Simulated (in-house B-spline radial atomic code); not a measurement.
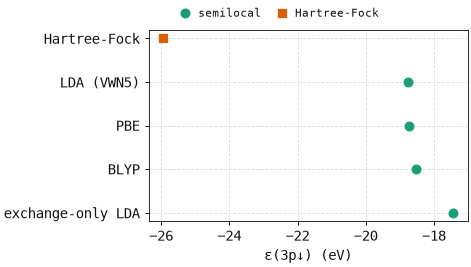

System: a free K atom, configuration [Ar] 4s1 (high spin). All runs are non-relativistic, spin-polarised and spherical, computed with an in-house B-spline radial code. Hartree-Fock is the average over the configuration. The plot shows the eigenvalue (eV) of the 3p down orbital by 5 methods.

Q: Rank the methods.

A: The deepest is Hartree-Fock (−25.9) and the shallowest exchange-only LDA (−17.4), a spread of 8.52 eV. In order (eV): Hartree-Fock (−25.9), LDA (VWN5) (−18.8), PBE (−18.7), BLYP (−18.5), exchange-only LDA (−17.4). On the whole, exact exchange removes self-interaction and deepens occupied levels.

Time and hardware: 5 timed runs behind this needed 0.09 to 0.33 s of wall time each (median 0.15 s), on one thread (processor not recorded).
